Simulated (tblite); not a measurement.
# Geometry relaxation of C₃H₁₃B₂NSi (part 1 of 4)

C₃H₁₃B₂NSi, SMILES CB(C)NCB[SiH3], computed with GFN2-xTB geometry optimisation, gas phase (tblite 0.8.0).

It belongs to a series of runs on one base structure; here: BH inserted into a C-Si bond.

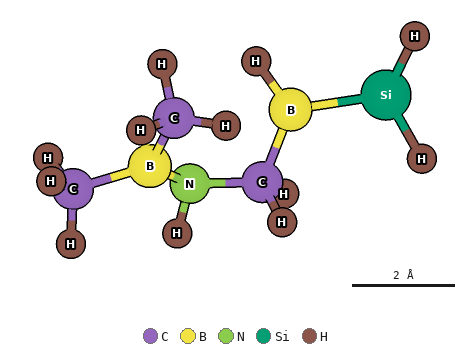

Figure 1. The structure as given in the input (ball-and-stick view, seen at a tilt).

### Input file
```
{"job": {"kind": "relax", "xc": "GFN2-xTB", "basis": "xTB"}, "charge": 0, "multiplicity": 1}
C     -1.410600     1.228600    -0.018400
B     -1.489700    -0.326200    -0.183300
C     -2.927300    -0.960700    -0.396300
N     -0.320300    -1.241000    -0.367000
C      0.924400    -0.808800     0.211200
B      1.443700     0.571400    -0.385700
Si     3.369200     0.866900    -0.179000
H     -1.389000     1.742900    -1.007100
H     -0.633100     1.593400     0.667400
H     -2.389000     1.548600     0.457900
H     -2.979700    -1.194900    -1.485600
H     -3.704100    -0.246700    -0.066300
H     -2.991100    -1.891900     0.217400
H     -0.548500    -2.170500     0.080500
H      0.909800    -0.791400     1.323600
H      1.692000    -1.563700    -0.057900
H      0.935600     1.089200    -1.305400
H      3.723100     0.400100     1.184000
H      4.019400    -0.082800    -1.093800
H      3.759900     2.247900    -0.418400
```

The first line tells a small driver script what to run in tblite; the rest is the geometry in Å.

Launch command:
```bash
OMP_NUM_THREADS=1 python <driver script> task.json out
```

### The program's output
```
step      E/eV     max force
  0    -547.53923    3.675
  1    -547.87819    2.139
  2    -548.06620    1.432
  3    -548.17760    0.884
  4    -548.24925    0.661
  5    -548.29372    0.735
  6    -548.37570    0.730
  7    -548.42115    0.607
  8    -548.44442    0.277
  9    -548.46038    0.283
 10    -548.47467    0.441
 11    -548.48746    0.343
 12    -548.49655    0.258
 13    -548.50301    0.246
 14    -548.50904    0.213
 15    -548.51604    0.266
 16    -548.52319    0.232
 17    -548.52912    0.190
 18    -548.53363    0.181
 19    -548.53712    0.116
 20    -548.53980    0.131
 21    -548.54210    0.113
 22    -548.54442    0.143
 23    -548.54693    0.151
 24    -548.54939    0.161
 25    -548.55115    0.103
 26    -548.55220    0.072
 27    -548.55310    0.076
 28    -548.55417    0.088
 29    -548.55545    0.104
 30    -548.55688    0.108
 31    -548.55842    0.106
 32    -548.56006    0.102
 33    -548.56173    0.101
 34    -548.56317    0.089
 35    -548.56429    0.068
 36    -548.56528    0.076
 37    -548.56624    0.065
 38    -548.56718    0.074
 39    -548.56805    0.074
 40    -548.56888    0.061
 41    -548.56974    0.082
 42    -548.57065    0.100
 43    -548.57156    0.078
 44    -548.57246    0.071
 45    -548.57356    0.092
 46    -548.57506    0.103
 47    -548.57683    0.124
 48    -548.57834    0.093
 49    -548.57940    0.069
 50    -548.58035    0.070
 51    -548.58159    0.099
 52    -548.58329    0.123
 53    -548.58504    0.098
 54    -548.58641    0.073
 55    -548.58753    0.078
 56    -548.58867    0.117
 57    -548.59052    0.124
 58    -548.59304    0.098
 59    -548.59505    0.084
 60    -548.59568    0.063
 61    -548.59667    0.065
 62    -548.59728    0.069
 63    -548.59774    0.046
 64    -548.59806    0.042
 65    -548.59834    0.038
 66    -548.59874    0.050
 67    -548.59920    0.050
 68    -548.59970    0.061
 69    -548.60013    0.046
 70    -548.60049    0.044
 71    -548.60088    0.047
 72    -548.60142    0.061
 73    -548.60227    0.086
 74    -548.60351    0.094
 75    -548.60485    0.085
 76    -548.60569    0.096
 77    -548.60618    0.098
 78    -548.60685    0.063
 79    -548.60746    0.046
 80    -548.60855    0.073
 81    -548.60948    0.092
 82    -548.61031    0.075
 83    -548.61107    0.057
 84    -548.61214    0.070
 85    -548.61309    0.096
 86    -548.61459    0.115
 87    -548.61636    0.110
 88    -548.61820    0.122
 89    -548.61903    0.137
 90    -548.62119    0.114
 91    -548.62274    0.121
 92    -548.62503    0.111
 93    -548.62629    0.088
 94    -548.62699    0.070
 95    -548.62738    0.053
 96    -548.62793    0.058
 97    -548.62905    0.093
 98    -548.63028    0.118
 99    -548.63149    0.082
100    -548.63252    0.061
101    -548.63314    0.068
102    -548.63386    0.072
103    -548.63510    0.075
104    -548.63620    0.067
105    -548.63703    0.072
106    -548.63748    0.091
107    -548.63807    0.078
108    -548.63866    0.062
109    -548.63929    0.034
110    -548.63962    0.038
111    -548.63997    0.042
112    -548.64034    0.040
113    -548.64075    0.040
114    -548.64117    0.049
115    -548.64158    0.047
116    -548.64202    0.046
117    -548.64250    0.044
118    -548.64299    0.044
119    -548.64343    0.048
120    -548.64383    0.044
121    -548.64427    0.052
122    -548.64476    0.058
123    -548.64526    0.045
124    -548.64563    0.043
125    -548.64602    0.051
126    -548.64652    0.065
127    -548.64727    0.091
128    -548.64836    0.095
129    -548.64994    0.131
130    -548.65215    0.147
131    -548.65502    0.124
132    -548.65802    0.115
133    -548.66014    0.092
134    -548.66143    0.080
135    -548.66246    0.106
136    -548.66374    0.117
137    -548.66526    0.114
138    -548.66579    0.235
139    -548.66831    0.108
140    -548.66981    0.076
141    -548.67458    0.073
142    -548.67643    0.094
143    -548.67771    0.105
144    -548.67876    0.108
145    -548.67974    0.072
146    -548.68081    0.069
147    -548.68165    0.057
148    -548.68242    0.051
149    -548.68294    0.059
150    -548.68363    0.061
151    -548.68434    0.069
152    -548.68503    0.059
153    -548.68558    0.057
154    -548.68606    0.046
155    -548.68645    0.066
156    -548.68678    0.044
157    -548.68699    0.030
158    -548.68711    0.033
159    -548.68726    0.025
160    -548.68743    0.031
161    -548.68760    0.029
162    -548.68772    0.024
163    -548.68784    0.027
164    -548.68794    0.020
165    -548.68803    0.024
166    -548.68812    0.023
167    -548.68820    0.018
168    -548.68826    0.016
169    -548.68830    0.012
170    -548.68833    0.013
171    -548.68837    0.012
172    -548.68840    0.010
173    -548.68842    0.010
```

### Trajectory as extended XYZ (Å, eV, eV/Å), 40 of the 174 frames kept, from step=0 to step=173
```
20
Properties=species:S:1:pos:R:3:forces:R:3 step=0 energy=-547.53923
C    -1.4106    1.2286   -0.0184   -1.1630   0.8410   0.5000
B    -1.4897   -0.3262   -0.1833    1.3700  -1.4620  -1.0220
C    -2.9273   -0.9607   -0.3963    0.3790  -0.2910   0.2980
N    -0.3203   -1.2410   -0.3670   -2.6780   0.0180   2.5160
C     0.9244   -0.8088    0.2112    0.8900   0.6560  -0.4700
B     1.4437    0.5714   -0.3857    0.6590  -0.4510  -0.4860
Si    3.3692    0.8669   -0.1790   -0.6360  -0.2770   0.6250
H    -1.3890    1.7429   -1.0071    0.2480  -0.2870   0.9020
H    -0.6331    1.5934    0.6674   -0.0150   0.0260  -0.6020
H    -2.3890    1.5486    0.4579    0.9800  -0.1040  -0.4970
H    -2.9797   -1.1949   -1.4856   -0.4880   0.0190   0.9950
H    -3.7041   -0.2467   -0.0663    0.1610  -0.7270  -0.5170
H    -2.9911   -1.8919    0.2174   -0.3820   0.5890  -0.7860
H    -0.5485   -2.1705    0.0805    0.1450   0.9430  -1.2650
H     0.9098   -0.7914    1.3236   -0.0380  -0.0510  -0.3190
H     1.6920   -1.5637   -0.0579   -0.1080   0.1760   0.1630
H     0.9356    1.0892   -1.3054   -0.2720  -0.1370   0.1620
H     3.7231    0.4001    1.1840    0.3540   0.2370  -0.1530
H     4.0194   -0.0828   -1.0938    0.2060   0.1790  -0.0550
H     3.7599    2.2479   -0.4184    0.3870   0.1040   0.0140
20
Properties=species:S:1:pos:R:3:forces:R:3 step=4 energy=-548.24925
C    -1.4347    1.2249   -0.0038    0.0020   0.2380  -0.0180
B    -1.4773   -0.3351   -0.2288   -0.1170   0.0690   0.4770
C    -2.8971   -0.9687   -0.3872   -0.3260  -0.1890  -0.1590
N    -0.3964   -1.1885   -0.1669   -0.1860  -0.3590   0.0440
C     0.9393   -0.7838    0.1923    0.0400  -0.0750   0.2230
B     1.4795    0.5336   -0.4458   -0.0320  -0.0920  -0.1430
Si    3.3491    0.8634   -0.1438    0.2530   0.0700  -0.0950
H    -1.3679    1.7380   -0.9521    0.0380   0.2120  -0.2400
H    -0.6294    1.5979    0.6189    0.2090  -0.0380   0.0550
H    -2.3651    1.5565    0.4456   -0.0910   0.0630   0.0990
H    -3.0351   -1.2060   -1.4291   -0.2420  -0.2140  -0.4130
H    -3.6951   -0.3004   -0.1070   -0.2500   0.1590   0.0580
H    -3.0301   -1.8827    0.1714   -0.0310  -0.3070   0.1050
H    -0.5568   -2.1777   -0.0099   -0.0170   0.1200  -0.3310
H     0.9269   -0.7826    1.2873    0.5090   0.2800   0.3150
H     1.6775   -1.5599   -0.0552   -0.1560  -0.1460  -0.1420
H     0.9066    1.0766   -1.2950   -0.1840  -0.0060  -0.1750
H     3.7675    0.4212    1.1861    0.2700   0.1010   0.1470
H     4.0371   -0.0539   -1.0892    0.1220   0.2110   0.0910
H     3.7964    2.2380   -0.4103    0.1890  -0.0990   0.0990
20
Properties=species:S:1:pos:R:3:forces:R:3 step=9 energy=-548.46038
C    -1.4395    1.2551   -0.0016    0.0410  -0.2750   0.0100
B    -1.5266   -0.3388   -0.1610   -0.1320   0.1590  -0.1510
C    -2.9533   -1.0052   -0.4162    0.0550   0.0940   0.0280
N    -0.4386   -1.1831   -0.0514    0.1180   0.2560  -0.0280
C     0.9369   -0.7892    0.2233   -0.0100   0.0440  -0.0320
B     1.4911    0.4965   -0.5022   -0.0130   0.0250   0.1430
Si    3.3703    0.8668   -0.1292    0.0210   0.0430  -0.0980
H    -1.3571    1.7720   -0.9602   -0.1060  -0.1440   0.1040
H    -0.5946    1.5921    0.6031   -0.1340  -0.0460   0.0010
H    -2.3622    1.5926    0.4628    0.0560   0.2180   0.0640
H    -3.1152   -1.2554   -1.4658    0.0430   0.0280   0.0890
H    -3.7441   -0.3192   -0.1232   -0.1320  -0.1580  -0.0310
H    -3.0642   -1.9267    0.1544   -0.1020   0.0270  -0.0550
H    -0.5726   -2.1788   -0.1208    0.0040  -0.0830   0.0300
H     1.0618   -0.7131    1.3204    0.0800  -0.0080  -0.1510
H     1.6215   -1.5964   -0.0793   -0.1460  -0.0730   0.0640
H     0.8636    1.0504   -1.3230    0.1490  -0.1870  -0.0090
H     3.8519    0.4651    1.2062    0.0090   0.0810  -0.0650
H     4.0968    0.0007   -1.0774    0.1720   0.0140   0.0060
H     3.8690    2.2253   -0.3813    0.0270  -0.0160   0.0800
20
Properties=species:S:1:pos:R:3:forces:R:3 step=13 energy=-548.50301
C    -1.4502    1.2404    0.0082   -0.0920   0.2150   0.0760
B    -1.5500   -0.3335   -0.1638    0.0280  -0.0450   0.0880
C    -2.9700   -1.0049   -0.4185   -0.0610  -0.0620   0.0150
N    -0.4451   -1.1616   -0.0466   -0.0920   0.0240   0.0130
C     0.9353   -0.7846    0.2240    0.0090  -0.0180  -0.0400
B     1.4991    0.4953   -0.4877    0.1480  -0.0570  -0.1140
Si    3.3822    0.8707   -0.1428    0.1130  -0.0080  -0.0080
H    -1.3766    1.7502   -0.9502    0.0030  -0.0580  -0.0640
H    -0.6052    1.5768    0.6054    0.0970  -0.0670   0.0090
H    -2.3447    1.6406    0.4788   -0.0870  -0.0100   0.0670
H    -3.1218   -1.2610   -1.4654    0.0340   0.0390  -0.0410
H    -3.7874   -0.3498   -0.1306   -0.0430   0.0000  -0.0310
H    -3.0876   -1.9306    0.1413    0.0010  -0.0470   0.0160
H    -0.5717   -2.1609   -0.1353   -0.0110   0.0690   0.0580
H     1.1104   -0.6978    1.3100   -0.1730  -0.0800   0.0310
H     1.5792   -1.6223   -0.0743    0.0330  -0.0130  -0.0160
H     0.8844    1.0069   -1.3369    0.0360  -0.0070  -0.0710
H     3.8721    0.4935    1.1951   -0.0040   0.0150  -0.0110
H     4.1496    0.0163   -1.0740    0.0650   0.0430   0.0240
H     3.8929    2.2270   -0.3591   -0.0050   0.0660   0.0000
20
Properties=species:S:1:pos:R:3:forces:R:3 step=18 energy=-548.53363
C    -1.4767    1.2597    0.0343    0.0440  -0.1740  -0.0230
B    -1.5823   -0.3222   -0.1332   -0.0330   0.0640   0.0540
C    -2.9947   -1.0156   -0.4150    0.0550   0.0430   0.0140
N    -0.4616   -1.1324   -0.0436    0.0180  -0.0260  -0.0270
C     0.9346   -0.7843    0.2161   -0.0680  -0.0110   0.0360
B     1.5454    0.4670   -0.5175   -0.0400  -0.0700  -0.0340
Si    3.4231    0.8781   -0.1568    0.0190   0.0210  -0.0380
H    -1.3959    1.7180   -0.9520   -0.0360   0.0740   0.1170
H    -0.5939    1.5498    0.6061   -0.1000   0.0880  -0.0490
H    -2.3573    1.6832    0.5157    0.0920  -0.0060  -0.0290
H    -3.1108   -1.2520   -1.4726    0.0390  -0.0140   0.0210
H    -3.8344   -0.3788   -0.1473    0.0150   0.0000   0.0110
H    -3.1076   -1.9496    0.1330   -0.0030  -0.0220  -0.0320
H    -0.5823   -2.1305   -0.1242   -0.0940  -0.0450  -0.0040
H     1.0864   -0.7137    1.3060   -0.0150   0.0230   0.0030
H     1.5544   -1.6454   -0.0757   -0.0110   0.0430  -0.0130
H     0.9242    0.9673   -1.3722    0.0710   0.0070  -0.0570
H     3.8890    0.5187    1.1892    0.0290  -0.0270   0.0700
H     4.2271    0.0397   -1.0696    0.0680   0.0550   0.0130
H     3.9081    2.2536   -0.3431   -0.0510  -0.0220  -0.0330
20
Properties=species:S:1:pos:R:3:forces:R:3 step=22 energy=-548.54442
C    -1.4816    1.2512    0.0425    0.0000   0.1410   0.0210
B    -1.5943   -0.3200   -0.1133    0.0420  -0.0480  -0.0720
C    -2.9979   -1.0162   -0.4103   -0.0230  -0.0300   0.0030
N    -0.4714   -1.1298   -0.0467   -0.0340  -0.0440   0.0270
C     0.9235   -0.7857    0.2169    0.0140   0.0080  -0.0320
B     1.5587    0.4443   -0.5355    0.0080   0.0400   0.0370
Si    3.4381    0.8783   -0.1613   -0.0400  -0.0660   0.0520
H    -1.4101    1.7215   -0.9353   -0.0160   0.0210  -0.0630
H    -0.6015    1.5582    0.6007    0.0780   0.0350   0.0550
H    -2.3480    1.6937    0.5257   -0.0660  -0.0350   0.0520
H    -3.0964   -1.2495   -1.4706    0.0310   0.0190   0.0050
H    -3.8468   -0.3886   -0.1509    0.0150   0.0010   0.0140
H    -3.1136   -1.9588    0.1230    0.0010   0.0010   0.0030
H    -0.6063   -2.1269   -0.1207   -0.0210  -0.0410  -0.0110
H     1.0721   -0.7148    1.3072    0.0120   0.0310  -0.0200
H     1.5436   -1.6451   -0.0785   -0.0180  -0.0150   0.0170
H     0.9542    0.9536   -1.3988    0.0490  -0.0460  -0.0380
H     3.8989    0.5233    1.1958   -0.0140   0.0100  -0.0510
H     4.2717    0.0600   -1.0662    0.0470   0.0500   0.0200
H     3.9018    2.2621   -0.3460   -0.0650  -0.0320  -0.0200
20
Properties=species:S:1:pos:R:3:forces:R:3 step=27 energy=-548.55310
C    -1.4829    1.2642    0.0524   -0.0070  -0.0350  -0.0060
B    -1.5977   -0.3155   -0.1104    0.0150   0.0430   0.0180
C    -2.9998   -1.0183   -0.4060    0.0260   0.0300  -0.0110
N    -0.4827   -1.1354   -0.0459    0.0170   0.0190   0.0000
C     0.9139   -0.7887    0.2118   -0.0010  -0.0320   0.0080
B     1.5671    0.4302   -0.5435   -0.0050  -0.0420  -0.0280
Si    3.4414    0.8661   -0.1589    0.0290   0.0090  -0.0310
H    -1.4282    1.7323   -0.9303   -0.0070   0.0160   0.0380
H    -0.5963    1.5759    0.6053   -0.0380  -0.0110  -0.0360
H    -2.3528    1.6916    0.5481    0.0270  -0.0290   0.0060
H    -3.0770   -1.2419   -1.4693   -0.0360   0.0070  -0.0220
H    -3.8532   -0.3967   -0.1499   -0.0030   0.0070  -0.0010
H    -3.1173   -1.9667    0.1167    0.0280   0.0210   0.0100
H    -0.6296   -2.1332   -0.1184    0.0510   0.0560  -0.0010
H     1.0612   -0.7073    1.3012    0.0150   0.0110  -0.0040
H     1.5318   -1.6515   -0.0760    0.0040  -0.0380   0.0180
H     0.9951    0.9281   -1.4342   -0.0260  -0.0260  -0.0290
H     3.9051    0.5267    1.1956    0.0000  -0.0110   0.0270
H     4.3239    0.0913   -1.0570   -0.0230   0.0140   0.0300
H     3.8728    2.2592   -0.3538   -0.0630  -0.0070   0.0110
20
Properties=species:S:1:pos:R:3:forces:R:3 step=31 energy=-548.55842
C    -1.4864    1.2688    0.0572   -0.0020   0.0210   0.0170
B    -1.5971   -0.3051   -0.1069    0.0270  -0.0710  -0.0580
C    -2.9955   -1.0112   -0.4095   -0.0320   0.0000   0.0010
N    -0.4842   -1.1271   -0.0412    0.0200  -0.0360  -0.0190
C     0.9150   -0.7986    0.2093    0.0400   0.0480   0.0070
B     1.5720    0.4061   -0.5614    0.0900  -0.0130  -0.0550
Si    3.4399    0.8567   -0.1577    0.0240   0.0030   0.0190
H    -1.4435    1.7478   -0.9195   -0.0440   0.0140   0.0030
H    -0.5979    1.5845    0.5999    0.0350   0.0000   0.0230
H    -2.3531    1.6785    0.5703   -0.0050   0.0360   0.0010
H    -3.0791   -1.2326   -1.4738    0.0000   0.0010   0.0170
H    -3.8552   -0.3998   -0.1499    0.0040   0.0460   0.0060
H    -3.1072   -1.9594    0.1154    0.0320   0.0050  -0.0200
H    -0.6259   -2.1224   -0.1208   -0.0550  -0.0470  -0.0130
H     1.0630   -0.6962    1.2960    0.0310  -0.0110   0.0250
H     1.5243   -1.6740   -0.0654   -0.0340   0.0200   0.0400
H     1.0129    0.8956   -1.4667   -0.0380  -0.0480   0.0150
H     3.9084    0.5261    1.2017   -0.0430   0.0100  -0.0360
H     4.3564    0.1136   -1.0445   -0.0220  -0.0180   0.0030
H     3.8282    2.2594   -0.3550   -0.0280   0.0430   0.0270
```

The GFN2-xTB geometry optimisation behind this (20 atoms in its input) took 1.2 s (wall time) on one thread of Arm Neoverse V1, with a peak memory of 0.18 GiB. The host was shared with other jobs.
